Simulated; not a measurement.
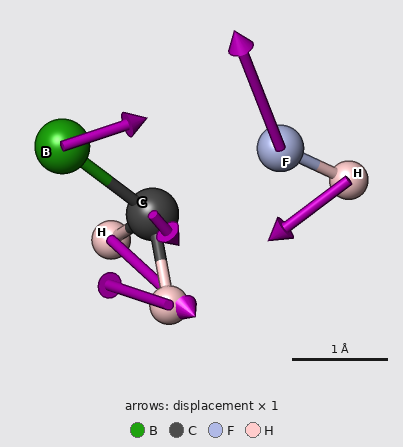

A relaxation of CH3BF (multiplicity 2). The starting structure is drawn; purple arrows show the displacements, at their true length. The two geometries are superimposed by the best rigid fit.

Style: ball-and-stick. Shown at a tilt.

Theory: UKS PBE-D4/def2-SVP. (force threshold 0.03 eV/Å; at most 250 steps)

Describe the change and its energy.

Answer. Over 53 accepted moves (60 points after the start) the energy falls by 175.3 kcal/mol. Largest force component: 5.3 eV/Å at the start, 0.03 eV/Å at the end. The line search rejected the trial steps at points 6, 12, 15, 18, 26, 37, 56 of the run, counted from 0. The largest move after the best rigid fit is that of an H atom, 1.90 Å. By element the largest moves are H 1.90 Å, F 1.61 Å, B 1.00 Å, C 0.55 Å. Near-neighbour distances that change, for instance: F–H 0.910 → 2.765 Å, B–F 2.483 → 1.322 Å, C–H 2.203 → 1.112 Å, C–F 1.533 → 2.544 Å. New bonds form: B–F (2.48 → 1.32 Å), C–H (2.20 → 1.11 Å). Bonds break: F–H (0.91 → 2.76 Å). Among the angles between lasting bonds that change: B–C–H 108.2° → 112.4°.

Timing: the run behind this (6 atoms in its input) took 64 s (wall time) on 2 threads of Arm Neoverse V2. The command was `dft run in.yaml --threads 2 --pin off --events-out ev --progress --plain --max-ram 4352MiB`. The host was shared, and the program was a development build.
